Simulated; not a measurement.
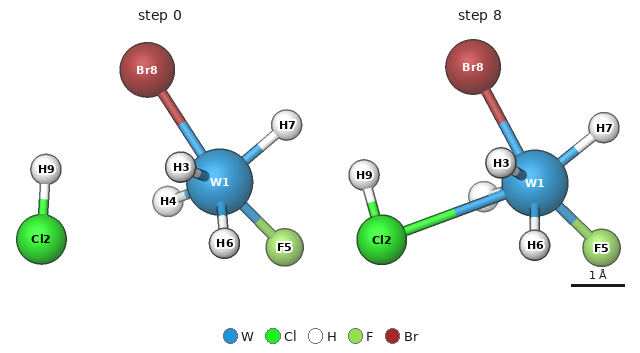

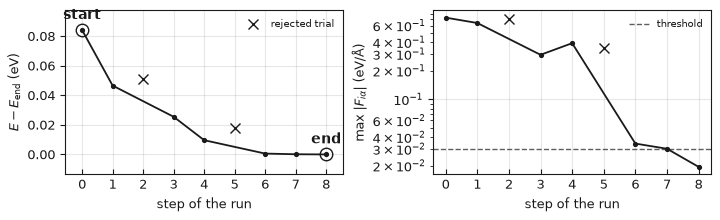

First and last geometry of a relaxation of WH5BrClF, with the history of the run. The picture is a ball-and-stick view, seen face on.

The run was meant to prepare an end point of a later path (reaction) calculation, from a guessed geometry; whether the relaxed structure still is that end point isn't judged here.

Computed with RKS B3LYP-D4/def2-SVP. (no spin polarisation; force threshold 0.03 eV/Å; at most 50 steps)

Q: What do the curves and the structures tell?

A: It converged. The energy falls by 0.084 eV in 6 accepted moves (8 points after the start). The largest force component goes from 0.73 to 0.019 eV/Å. The line search rejected the trial steps at points 2, 5 of the run, counted from 0. The largest move after the best rigid fit is that of Cl2, 0.40 Å. By element the largest moves are Cl 0.40 Å, H 0.19 Å, Br 0.13 Å, W 0.10 Å, F 0.06 Å. Some distances before and after: W1–Cl2 3.584 → 3.147 Å, Cl2–H9 1.336 → 1.297 Å, W1–Br8 2.553 → 2.518 Å, W1–H7 1.685 → 1.690 Å. Bond angles that change, for instance: H3–W1–H7 108.5° → 101.2°, H3–W1–H4 117.6° → 121.9°, H4–W1–F5 87.0° → 90.4°.

Limits of the set-up: the start holds two separate molecules, 2.8 Å apart at their closest, whose relative position is a soft coordinate.

Timing: the B3LYP-D4/def2-SVP relaxation behind this (9 atoms in its input) took 30 s on 4 threads of Arm Neoverse V2, with a peak memory of 0.33 GiB. Command: `dft run input.yaml --threads 4 --pin off --max-ram 5120MiB --backend cpu --events-out ev --progress --plain --runs-dir out`. The host was shared with other jobs. The program was a development build.
